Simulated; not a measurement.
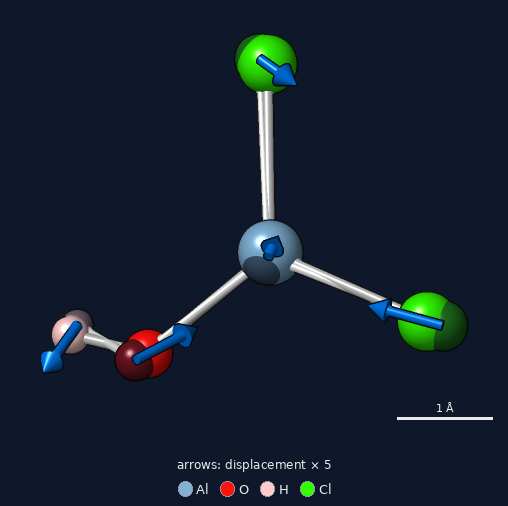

A relaxation of AlHOCl₂. The starting structure is drawn faded, the final one solid; blue arrows show the displacements, 5 times their true length. The two geometries are superimposed by the best rigid fit.

A ball-and-stick model, seen at a tilt.

The run prepares the start of a later molecular dynamics calculation, from a guessed geometry.

Computed with RKS B3LYP/def2-SVP. Set-up: no spin polarisation; force threshold 0.02 eV/Å; at most 40 steps.

Q: Describe the change and its energy.

A: The largest moves after the best rigid fit, 0.19 Å, are those of O and H atoms. Largest moves by element: O 0.19 Å, H 0.19 Å, Cl 0.17 Å, Al 0.07 Å. Near-neighbour distances that change, for instance: Al–Cl 2.230 → 2.087 Å, Al–O 1.780 → 1.688 Å, H–O 1.010 → 0.961 Å. Among the angles between lasting bonds that change: Al–O–H 109.5° → 126.7°, O–Al–Cl 120.0° → 117.6°, O–Al–Cl 120.0° → 122.2°. After 6 accepted moves (7 points after the start) the energy has fallen by 45.0 kJ/mol. The largest force component goes from 1.8 to 0.0076 eV/Å. The line search rejected the trial step at point 2 of the run, counted from 0. Cost: 21 s on 1 thread of Arm Neoverse V1, with other jobs on the host, peak memory 0.14 GiB.
